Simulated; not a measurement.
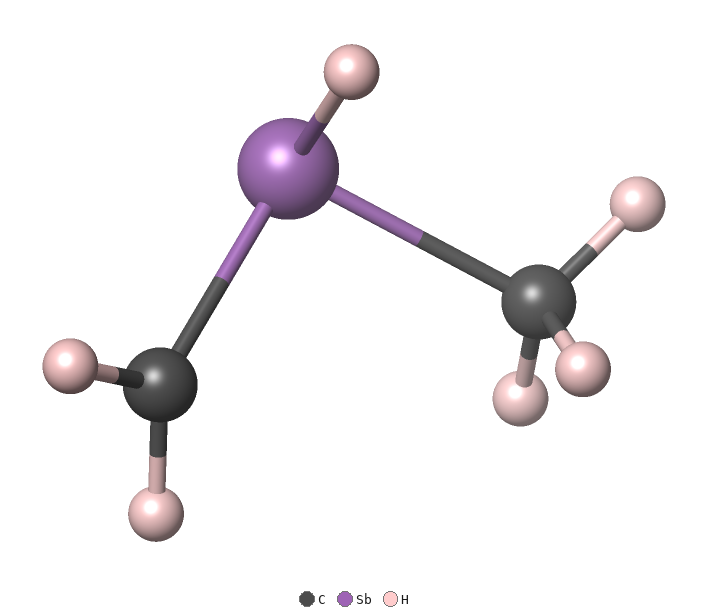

The picture shows the input geometry.

Input:

```yaml
crystal:
  periodic: [false, false, false]
  atoms:
    - {symbol: C, position_ang: [-0.576847, 0.668911, -1.516534]}
    - {symbol: Sb, position_ang: [0.754884, 1.000156, 0.069801]}
    - {symbol: C, position_ang: [0.524904, -0.942157, 0.987769]}
    - {symbol: H, position_ang: [-0.468778, -0.202107, -2.154905]}
    - {symbol: H, position_ang: [-1.233782, 1.452176, -1.878489]}
    - {symbol: H, position_ang: [-0.405241, 1.782768, 1.059804]}
    - {symbol: H, position_ang: [-0.529748, -1.191299, 1.086544]}
    - {symbol: H, position_ang: [1.022524, -1.682034, 0.360440]}
    - {symbol: H, position_ang: [1.000484, -0.932511, 1.968571]}
basis:
  gaussian: {orbitals: def2-SVP}
magnetization: {spin_polarized: true, initial_magnetization: 1}
hamiltonian: {xc: {name: PBE}}
md: {timestep: 2 fs, n_steps: 20, ensemble: nvt_langevin, temperature: 1500, initial_velocities: maxwell_boltzmann, friction: 0.01, seed: 831}
```

Command:

```sh
dft run in.yaml --threads 4 --pin off --events-out ev --progress --plain --max-ram 10444MiB
```

Result (its end):

```
mean field -8701.11484596 eV, -319.7600727617 hartree, gradient 1.4e-5 eV, S^2 0.756424; 1 other end points of the search recorded, 0 dependent functions left out
the calculation of the forces begins
reference -8701.11488043 eV, -319.7600740285 hartree; 21, 20 occupied and 63, 64 virtual orbitals, 980 factors
md step    20: t =    40.00 fs  T =  1181.4 K  F+E_penalty+E_count = -8701.11484596 eV  E_kin = 1.374371 eV  (32 SCF iters)
Total energy: -8701.11488043 eV, -319.7600740285 hartree
Atom 0 at    -1.055926     0.654795    -1.439583 Å, force    -0.035521     0.984300    -0.952301 eV/Å
Atom 1 at     0.686973     1.068390    -0.135966 Å, force     0.189532     0.816871     0.275971 eV/Å
Atom 2 at     0.846933    -0.813964     1.177187 Å, force    -0.044720    -0.391346    -4.677965 eV/Å
Atom 3 at    -1.665293    -0.126001    -1.004042 Å, force    -0.782930    -0.668099    -0.026823 eV/Å
Atom 4 at    -1.505940     1.213801    -2.394552 Å, force     1.219482    -0.958842     1.952503 eV/Å
Atom 5 at    -0.358331     2.059308     0.955144 Å, force     0.394691    -0.474206    -0.235658 eV/Å
Atom 6 at    -0.106016    -1.181091     0.842158 Å, force    -1.573474    -0.589325     0.568797 eV/Å
Atom 7 at     1.442085    -1.560284     0.547656 Å, force     0.271438     0.939909     0.641753 eV/Å
Atom 8 at     1.036372    -0.980090     2.187768 Å, force     0.361501     0.340738     2.453723 eV/Å
Dipole moment:    -0.054944    -0.147563    -0.009004 e Å
```

Self-consistency was reached.

Time and hardware: the run behind this (9 atoms in its input) took 24 s of wall time on 4 threads of Arm Neoverse V1. The host was shared, so the time is rough. The program was a development build.
